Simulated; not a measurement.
## MoS2 monolayer (2H): optical mode 6 A2'' against strain, fitted and tested on a withheld row

System: MoS2 monolayer (2H), 1 Mo and 2 S in the cell. From the study “MoS2 monolayer (2H) under uniaxial strain along a, the zigzag direction, with the width clamped”.

Method: DFT PBEsol, scalar-relativistic, plane waves, PAW; PAW set soft_1. Settings shared by all rows: cutoff 420 eV, 12×12×1 k-mesh. The width is clamped, so the contraction across the strain that a free sheet shows is left out. These are harmonic frequencies at zero temperature: anharmonic shifts, linewidths and thermal expansion are left out. The starting cell was built on a prototype and not taken from a measurement. The PAW files were made for PBE; the program adapts parts of them to the functional of the run, but their partial waves stay those of PBE, an approximation that was not tested in this session. Only the zone centre was solved, so an instability at another wavevector cannot show here. In a sheet the LO-TO splitting vanishes at the zone centre, so no such term is missing here.

Optical modes are counted from below at rest and tracked from member to member by their patterns, and modes that stay within 0.3 cm⁻¹ of each other stand once; the cell is clamped and the atoms are relaxed.

Computed values, one withheld:

```
strain (%)  optical mode 6 A2'' (cm⁻¹)
        -3                      478.14
        -2                      476.30
        -1                      474.33
         0                      472.24
         1                      470.03
         2                      467.72
         3                      465.28
         4                           ?
         5                      460.12
```

**Question.** Fit the rows given and predict the optical mode 6 A2'' at strain = 4 %.

**Law.** A mode that keeps its pattern shifts smoothly with strain, linearly at first; a cubic holds the slope and its change. In symbols, ω = c0 + c1 x + c2 x² + c3 x³, x in %, with optical mode 6 A2'' in cm⁻¹.

**Fit.** Least squares on 8 rows gives c0 = 472.241, c1 = -2.1494, c2 = -0.058694 and c3 = 7.4827e-4.

```
strain (%)  computed      fit  computed − fit
        -3    478.14  478.141          -0.001
        -2    476.30  476.299           0.001
        -1    474.33  474.331          -0.001
         0    472.24  472.241          -0.001
         1    470.03  470.034          -0.004
         2    467.72  467.713           0.007
         3    465.28  465.285          -0.005
         5    460.12  460.120           0.000
```

At zero strain the mode shifts by -2.15 cm⁻¹, or -0.455 %, for each percent of strain.

**Prediction.** At strain = 4 % the law predicts 462.752 cm⁻¹. The computed value is 462.74 cm⁻¹, 0.012 below the prediction (under 0.1 % of it). The row lies between fitted rows, so this is an interpolation. The miss is 3.8 times the rms residual of the fit, 0.003.

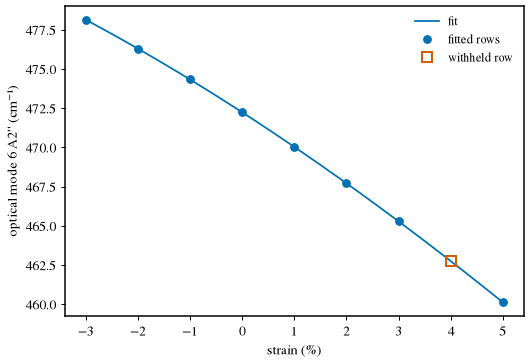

The rows, the fitted law and the withheld row.

Measured cost of this study's runs, whether or not they are used above (PBEsol, MoS2, 3 atoms, k-mesh 12×12×1, cutoff 420 eV), all on 4 threads of Intel Xeon Platinum 8488C (Sapphire Rapids), shared host:

| run | runs | wall time |
| --- | --- | --- |
| cell relaxation | 2 | 6.2 to 11 s each |
| DFPT phonons | 9 | 22 to 29 s each |
| relaxation of atoms | 8 | 14 to 18 s each |

[Logs are printed without paths, hosts, clocks, repeated set-up lines and the standing remarks that a program may print on its own settings, such as how far it seeks lower states.]

[Hosts, paths, dates, database ids (printed as entryN), source tags and the programs' standing remarks are cut or masked in the printed files.]
